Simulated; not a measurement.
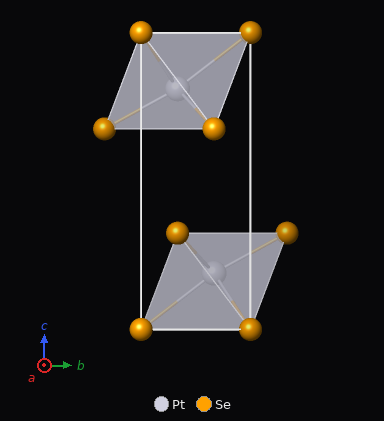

Structure drawing (polyhedral), viewed along the a axis. The lines enclose the conventional unit cell; boundary atoms appear with their images. Some neighbours outside the box are added.

Cell parameters: a = 3.762 Å, b = 3.762 Å, c = 8.836 Å, α = 90.00°, β = 90.00°, γ = 120.00°.

The composition is Pt$_{2}$Se$_{3}$.

What is Pt bonded to?

Answer. Six Se in a distorted octahedral arrangement at about 2.5 to 2.7 Å.

Is the bonded network molecular, chain-like, layered or three-dimensional?

Answer. The contacts within bonding distance build Pt2Se3 layers parallel to (001).

How do the coordination polyhedra connect to each other, and what are they?

Answer. The polyhedra are PtSe6 octahedra; they share corners and edges.

Starting structure: a textbook structure type filled with these elements (whether it is the usual form wasn't checked). What is shown is the relaxed result from DFT PBE, scalar-relativistic, plane waves, PAW.

Cost: the PBE cell relaxation behind this (5 atoms in its input) took 95 s on one thread (processor not recorded). The program was a development build.
